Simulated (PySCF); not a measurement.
CH₃NS: NMR shielding calculation

The run: NMR shielding calculation of CH₃NS, SMILES NC=S. Method and program: GIAO WP04/pcSseg-2 NMR shielding, non-relativistic, gas phase (PySCF 2.14.0).

The geometry comes from this level: PBE0-D3(BJ)/def2-SVP. Figures and captions count atoms from 1; the log counts them from 0 in places.

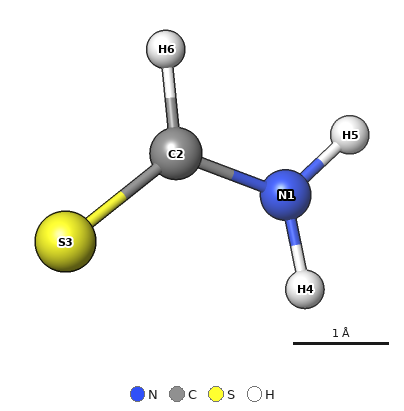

**Figure 1.** The input geometry (ball-and-stick view, seen at a tilt; atoms are numbered from 1 in the order of the input). Bond lengths as drawn: C–H 1.10 Å, C–N 1.34 Å, C–S 1.64 Å and H–N 1.01 Å.

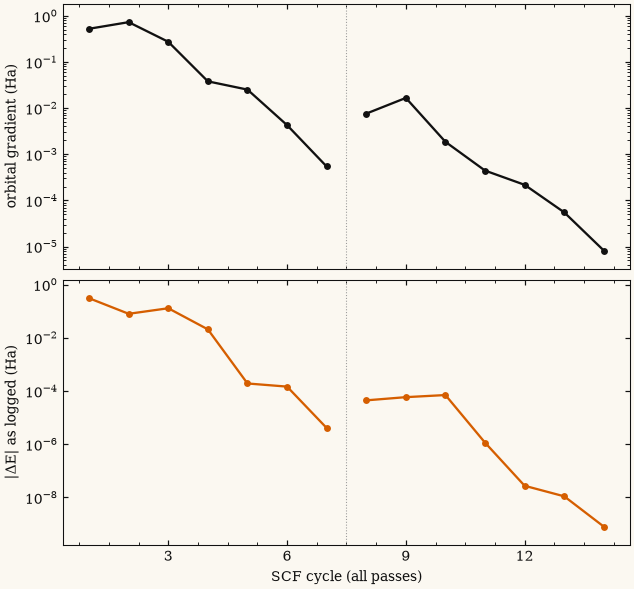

**Figure 2.** Convergence of the self-consistent field: orbital gradient and size of the energy change against the SCF cycle. The dotted line marks the change from a coarse to the final integration grid. The first 7 cycles use a coarse grid, the final grid takes over at cycle 8, and the field converges after 14 cycles in all.

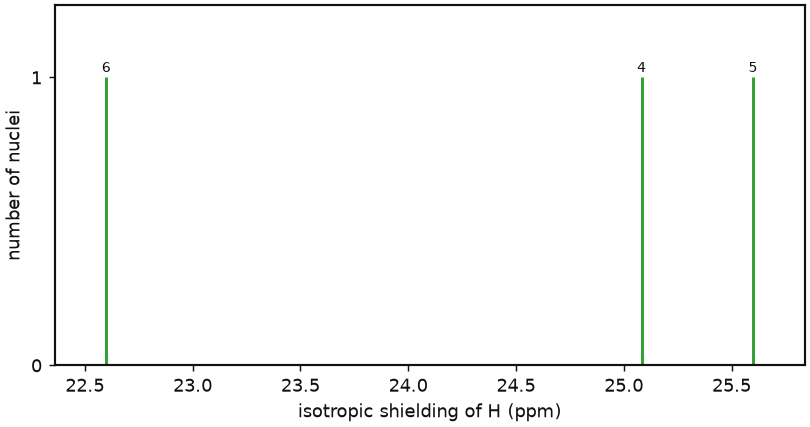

**Figure 3.** Isotropic shieldings of the hydrogen nuclei in this fixed geometry, labelled by atom number; shielding grows to the right, so chemical shift grows to the left. The least shielded is H6 (22.6 ppm), the most shielded H5 (25.6 ppm).

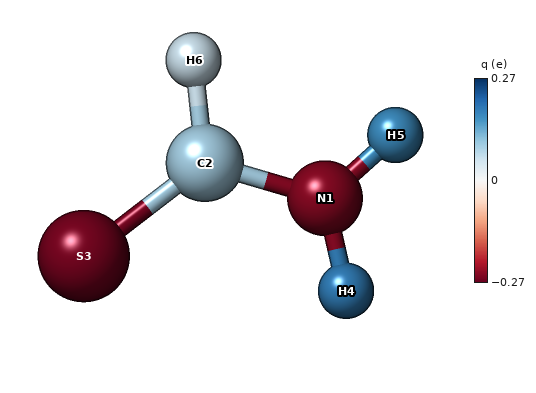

**Figure 4.** Mulliken charges, as the colour of each atom (ball-and-stick view, seen at a tilt; atoms are numbered from 1 in the order of the input). By element: N −0.24, C +0.09, S −0.25 and H +0.06 to +0.18 e.

These pictures come from the run below.

### Input
```
{"job": {"xc": "WP04", "basis": "pcSseg-2", "kind": "nmr", "pop": true}, "charge": 0, "multiplicity": 1}
N     -0.723766    -0.098020    -0.004696
C      0.583400     0.188689     0.020766
S      1.753202    -0.569904    -0.833654
H     -1.051557    -0.849727    -0.600576
H     -1.392705     0.415694     0.553621
H      0.819195     1.023835     0.702120
```

The first line tells a small driver script what to run in PySCF; the rest is the geometry in Å.

Launch command:
```bash
OMP_NUM_THREADS=1 python <driver script> task.json out
```

### Output
```
coarse grid: 5632 points
cycle   1  E = -498.9045529461  dE =  3.055e-01  |g| = 5.260e-01  |ddm| = 1.685e+00
cycle   2  E = -498.8251318085  dE =  7.942e-02  |g| = 7.316e-01  |ddm| = 1.325e+00
cycle   3  E = -498.9535045869  dE = -1.284e-01  |g| = 2.744e-01  |ddm| = 9.932e-01
cycle   4  E = -498.9741792897  dE = -2.067e-02  |g| = 3.810e-02  |ddm| = 2.391e-01
cycle   5  E = -498.9743710889  dE = -1.918e-04  |g| = 2.523e-02  |ddm| = 3.958e-02
cycle   6  E = -498.9745173382  dE = -1.462e-04  |g| = 4.282e-03  |ddm| = 1.812e-02
cycle   7  E = -498.9745214193  dE = -4.081e-06  |g| = 5.431e-04  |ddm| = 3.011e-03
final grid: 50064 points
cycle   8  E = -498.9831980597  dE = -4.453e-05  |g| = 7.609e-03  |ddm| = 2.245e-02
cycle   9  E = -498.9831393292  dE =  5.873e-05  |g| = 1.666e-02  |ddm| = 1.495e-02
cycle  10  E = -498.9832097964  dE = -7.047e-05  |g| = 1.859e-03  |ddm| = 1.359e-02
cycle  11  E = -498.9832109430  dE = -1.147e-06  |g| = 4.428e-04  |ddm| = 2.446e-03
cycle  12  E = -498.9832109706  dE = -2.753e-08  |g| = 2.175e-04  |ddm| = 3.133e-04
cycle  13  E = -498.9832109816  dE = -1.106e-08  |g| = 5.500e-05  |ddm| = 1.545e-04
cycle  14  E = -498.9832109824  dE = -8.041e-10  |g| = 8.170e-06  |ddm| = 5.551e-05
converged SCF energy = -498.9832109824

GIAO shielding tensors (ppm)
atom      isotropic    diamagn.    paramagn.     s11        s22        s33       span
  0 N      103.022     317.841    -214.819    -24.478    147.645    185.899    210.377
  1 C      -30.330     246.113    -276.443   -204.235     -0.542    113.788    318.022
  2 S       79.298    1061.296    -981.998   -392.584     54.785    575.691    968.275
  3 H       25.082      30.584      -5.501     22.688     22.899     29.661      6.973
  4 H       25.599      30.768      -5.169     21.740     22.934     32.124     10.385
  5 H       22.600      28.913      -6.313     19.303     20.159     28.337      9.034
```

### Summary

| quantity | value |
| --- | --- |
| outcome | converged |
| total energy | −498.983211 hartree |
| HOMO | −7.29 eV |
| LUMO | −3.16 eV |
| dipole moment | 4.30 D |
| isotropic shielding, N | 103.0 ppm |
| isotropic shielding, C | −30.3 ppm |
| isotropic shielding, S | 79.3 ppm |
| isotropic shielding, H | 22.6 to 25.6 ppm |
| hardware | 1 CPU thread, shared host |
| wall time | 9.4 s |
| peak memory | 0.59 GiB |

Hardware used: one thread of Intel Xeon at 2.6 GHz. The machine was shared with other jobs.
